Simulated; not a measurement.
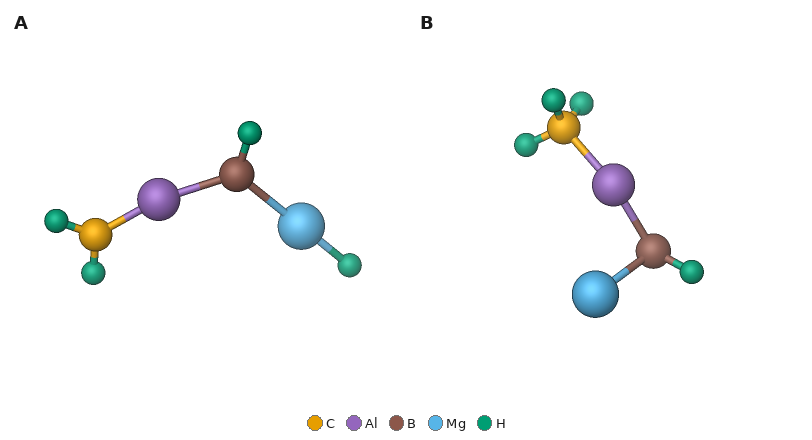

2 stationary structures of one formula. Geometries: PBE0-D4/def2-TZVP. Electronic energies: r2SCAN-D4/def2-TZVPP, without zero-point energy. No frequency run is at hand to confirm each as a minimum. Each is one conformer, not always the lowest.

### Rank them by energy, lowest first.

B is lowest (C1); A lies 1.500 eV above it (Cs).

Give E(B) − E(A) in eV at these levels too: B3LYP-D4/def2-TZVPP; ωB97M-V/def2-TZVPP; PBE-D4/def2-TZVPP; RHF-CCSD(T) (frozen core)/def2-TZVPP; PBE0-D4/def2-TZVPP; r2SCAN-D4/def2-TZVPP; PBE0-D4/def2-TZVP.

```
                               level  E(B) − E(A) (eV)
                 B3LYP-D4/def2-TZVPP            −1.330
                  ωB97M-V/def2-TZVPP            −1.501
                   PBE-D4/def2-TZVPP            −1.554
RHF-CCSD(T) (frozen core)/def2-TZVPP            −1.558
                  PBE0-D4/def2-TZVPP            −1.613
                r2SCAN-D4/def2-TZVPP            −1.500
                   PBE0-D4/def2-TZVP            −1.607
```

Run times: 14 timed runs behind this (inputs of 8 atoms) needed 3.8 s to 1.9 min of wall time each (median 9 s), on 2 threads of Arm Neoverse N1. Among them: PBE-D4/def2-TZVPP (2 runs), 3.8 to 4.3 s each; CCSD(T)/def2-TZVPP (2 runs), 1.9 min each. Each time covers all that its run computed. The hosts were shared, and the program was a development build.
